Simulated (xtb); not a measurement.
Energy and gradient calculation of AlSiH5SO2

- system: AlSiH5SO2 ((OH)2Al-S-SiH3)
- method: GFN-FF (xtb 6.7.1)

The geometry comes from this level: GFN2-xTB.

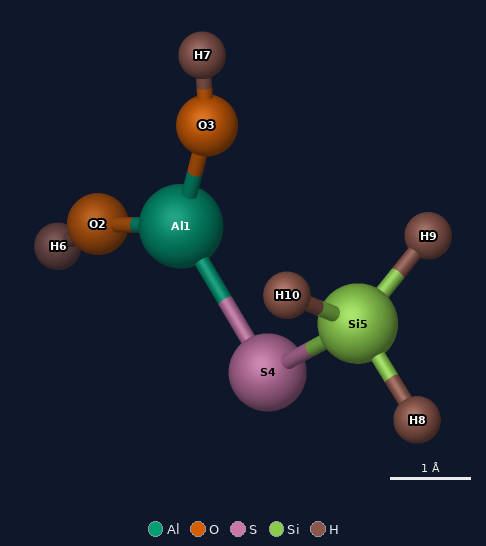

Fig. 1: The structure as given in the input (ball-and-stick view, seen at a tilt; atoms are numbered from 1 in the order of the input). Sticks mark near contacts. Bond lengths as drawn: Al–O 1.64 to 1.65 Å, Al–S 2.19 Å, H–O 0.94 to 0.95 Å, H–Si 1.46 Å and S–Si 2.15 Å.

## The input (coord)
```
$coord
     -1.424588936310      0.835561303265      1.869600541399  al
     -3.667920613376      1.327948342297      3.959316381793  o
      1.284257874296      2.370982676784      1.728286821799  o
     -1.931489071980     -2.080739641303     -1.035418738205  s
      1.593228095672     -1.796978366429     -3.050887239163  si
     -5.208293069342      1.177034813984      4.849906509807  h
      2.517493143226      3.573887841415      2.206028483366  h
      1.237241488315     -3.693394121536     -5.014274888127  h
      1.900100721050      0.726070571604     -4.121813931250  h
      3.700008162972     -2.440373420080     -1.390743941418  h
$end
```

## File xtb.inp
```
$chrg 0
$spin 0
$end
```

Command:
```bash
xtb -I xtb.inp --grad --gff -- coord | tee xtb.out
```

## The program's output
```
* xtb version 6.7.1
   ID    Z sym.   atoms
    1   13 al     1
    2    8 o      2, 3
    3   16 s      4
    4   14 si     5
    5    1 h      6-10

           -------------------------------------------------
          |                Calculation Setup                |
           -------------------------------------------------

          program call               : xtb -I xtb.inp --grad --gff -- coord
          coordinate file            : coord
          omp threads                :                     1

          ==================== Thresholds ====================
          CN  :   150.00000
          rep :   500.00000
          disp:  2500.00000
          HB1 :   250.00000
          HB2 :   450.00000

          Pauling EN used:
          Z : 1  EN :  2.20
          Z : 8  EN :  3.44
          Z :13  EN :  1.61
          Z :14  EN :  1.90
          Z :16  EN :  2.58
          electric field strengths (au): 0.000

           -------------------------------------------------
          |           Force Field Initialization            |
           -------------------------------------------------

          distances ...
          ----------------------------------------
          generating topology and atomic info file ...
          pair mat ...
          computing topology distances matrix with Floyd-Warshall algo ...
          making topology EEQ charges ...
          #fragments for EEQ constrain: 1
          ----------------------------------------
          generating topology and atomic info file ...
          pair mat ...
          computing topology distances matrix with Floyd-Warshall algo ...
          making topology EEQ charges ...
          #fragments for EEQ constrain: 1
          rings ...
          # BATM   36
          # H in HB   5

  atom   neighbors  erfCN metchar sp-hybrid imet pi  qest     coordinates
    1  al      3    2.82   0.07         2    1    0   0.316   -1.424589    0.835561    1.869601
    2  o       2    1.92   0.00         3    0    0  -0.434   -3.667921    1.327948    3.959316
    3  o       2    1.92   0.00         3    0    0  -0.434    1.284258    2.370983    1.728287
    4  s       2    1.91   0.00         3    0    0  -0.094   -1.931489   -2.080740   -1.035419
    5  si      4    3.49   0.05         3    0    0   0.091    1.593228   -1.796978   -3.050887
    6  h       1    0.98   0.00         0    0    0   0.240   -5.208293    1.177035    4.849907
    7  h       1    0.98   0.00         0    0    0   0.240    2.517493    3.573888    2.206028
    8  h       1    0.96   0.01         0    0    0   0.025    1.237241   -3.693394   -5.014275
    9  h       1    0.96   0.01         0    0    0   0.025    1.900101    0.726071   -4.121814
   10  h       1    0.96   0.01         0    0    0   0.025    3.700008   -2.440373   -1.390744

          #atoms :   10
          #bonds :   9
          #angl  :   12
          #tors  :   9
          #nmol  :   1
          #optfrag :   1
           -------------------------------------------------
          |                   G F N - F F                   |
          |          A general generic force-field          |
          |                  Version 1.0.3                  |
           -------------------------------------------------
          Number of HB bonds (bound hydrogen)     18
          Number of HB bonds (unbound hydrogen)   12
          Number of XB bonds                      0

 E+G (total)                   0 d,  0 h,  0 min,  0.000 sec
 distance/D3 list               ...        0 min,  0.000 sec (  0.882%)
 non bonded repulsion           ...        0 min,  0.000 sec (  5.542%)
 dCN                            ...        0 min,  0.000 sec (  9.970%)
 EEQ energy and q               ...        0 min,  0.000 sec (  9.474%)
 D3                             ...        0 min,  0.000 sec (  9.478%)
 EEQ gradient                   ...        0 min,  0.000 sec (  2.791%)
 bonds                          ...        0 min,  0.000 sec (  8.443%)
 bend and torsion               ...        0 min,  0.000 sec ( 11.887%)
 bonded ATM                     ...        0 min,  0.000 sec (  3.489%)
 HB/XB (incl list setup)        ...        0 min,  0.000 sec ( 31.024%)

         :::::::::::::::::::::::::::::::::::::::::::::::::::::
         ::                     SUMMARY                     ::
         :::::::::::::::::::::::::::::::::::::::::::::::::::::
         :: total energy              -0.998181679111 Eh    ::
         :: gradient norm              0.058451175825 Eh/a0 ::
         ::.................................................::
         :: bond energy               -0.939817879809 Eh    ::
         :: angle energy               0.019156433907 Eh    ::
         :: torsion energy             0.000759545126 Eh    ::
         :: repulsion energy           0.079533336429 Eh    ::
         :: electrostat energy        -0.152684765335 Eh    ::
         :: dispersion energy         -0.004849231979 Eh    ::
         :: HB energy                 -0.000000002305 Eh    ::
         :: XB energy                  0.000000000000 Eh    ::
         :: bonded atm energy         -0.000279115146 Eh    ::
         :: external energy            0.000000000000 Eh    ::
         :: add. restraining           0.000000000000 Eh    ::
         :: total charge               0.000000000000 e     ::
         :::::::::::::::::::::::::::::::::::::::::::::::::::::

           -------------------------------------------------
          |                Property Printout                |
           -------------------------------------------------

molecular dipole:
                 x           y           z       tot (Debye)
 q only:        0.370      -0.091      -0.348       1.311

           -------------------------------------------------
          | TOTAL ENERGY               -0.998181679111 Eh   |
          | GRADIENT NORM               0.058451175825 Eh/α |
           -------------------------------------------------
########################################################################
[WARNING] Runtime exception occurred
-1- gfnff_setup: Could not read topology file.
########################################################################

------------------------------------------------------------------------
------------------------------------------------------------------------
 total:
 *  cpu-time:     0 d,  0 h,  0 min,  0.004 sec
 * ratio c/w:     1.000 speedup
 SCF:
 *  cpu-time:     0 d,  0 h,  0 min,  0.001 sec
 * ratio c/w:     0.999 speedup
```

## Standard error
```
normal termination of xtb
```

## Results in brief

```csv
quantity,value
outcome,converged
total energy,−0.998182 hartree
dispersion energy,−0.004849 hartree
largest force,1.626 eV/Å
dipole moment,1.31 D
hardware,"1 thread of Arm Neoverse N1, 90 GiB of memory available, shared host"
peak memory,0.072 GiB
```
